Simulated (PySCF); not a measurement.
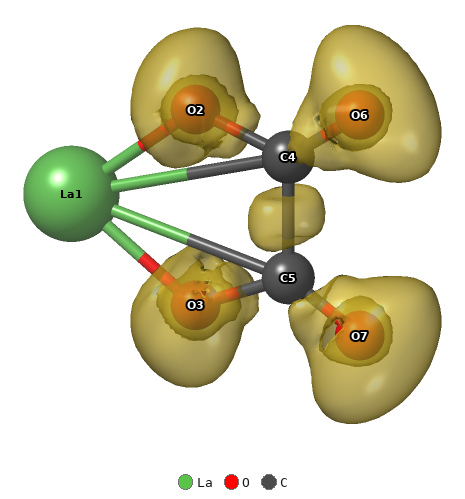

*C2LaO4 (charge +1). Isosurface of the ELF at 0.75 (yellow), seen at a tilt. Core shells and regions of very low density are left out.*

Core potentials replace the inner electrons of La.

All numbers below come from PySCF, RKS PBE0, La def2-SVP with ECP46, O def2-SVP, C def2-SVP; non-relativistic Hamiltonian with scalar-relativistic core potentials where named; density fitting.

| atom | x (Å) | y (Å) | z (Å) |
| --- | --- | --- | --- |
| La | 0.0000 | 0.0000 | -0.9132 |
| O | 1.2725 | 0.0000 | 0.7933 |
| O | -1.2725 | 0.0000 | 0.7933 |
| C | 0.7850 | 0.0000 | 2.0685 |
| C | -0.7850 | 0.0000 | 2.0685 |
| O | 1.4353 | 0.0000 | 3.0521 |
| O | -1.4353 | 0.0000 | 3.0521 |

Question: Describe the localisation domains.

Answer: The ELF exceeds this value in one region between bonded C–C atoms (shared pairs) and four regions on O in which the atom's valence shell and bonds are merged.

Values along some short contacts:
C–O (1.18 Å): the ELF peaks at about 0.85 between the atoms: a short, multiple covalent bond. C–C (1.57 Å): the ELF peaks at about 1 between the atoms: a shared electron pair.

Time and hardware: the PySCF run behind this (7 atoms in its input) needed 19 s of wall time on 2 threads of Intel Xeon 6975P-C (Granite Rapids). The host was shared with other jobs.
